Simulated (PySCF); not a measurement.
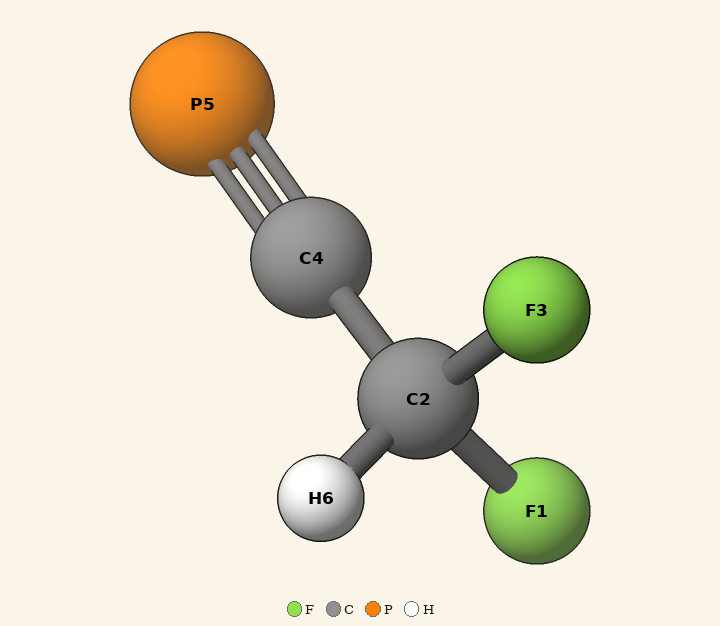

Computed geometry: GFN2-xTB optimisation. No frequency run is at hand to confirm it as a minimum. Method: B3LYP/pcJ-1 indirect spin-spin coupling, non-relativistic, gas phase (PySCF 2.14.0). Isotopes: 13C, 19F, 1H, 31P.

Give the spin–spin coupling constants of these pairs, with the number of bonds between them: C2/C4, C2/H6, C2/P5, F3/H6, F1/P5, F3/P5.

| pair | bonds apart | J (Hz) |
| --- | --- | --- |
| C2, C4 | 1 | 79.3 |
| C2, H6 | 1 | 189.9 |
| C2, P5 | 2 | −9.6 |
| F3, H6 | 2 | 57.4 |
| F1, P5 | 3 | −13.7 |
| F3, P5 | 3 | −13.7 |

Density functionals are unreliable for couplings to fluorine, so those rows may be far off.

The geometry is semi-empirical. Around P such bond lengths and angles can be off by a tenth of an ångström or more and by several degrees, and values that hang on the shape move with them.

The B3LYP/pcJ-1 indirect spin-spin coupling run behind this (6 atoms in its input) needed 10 s (wall time) on one thread of Arm Neoverse V2, with a peak memory of 0.6 GiB. The host was shared with other jobs.
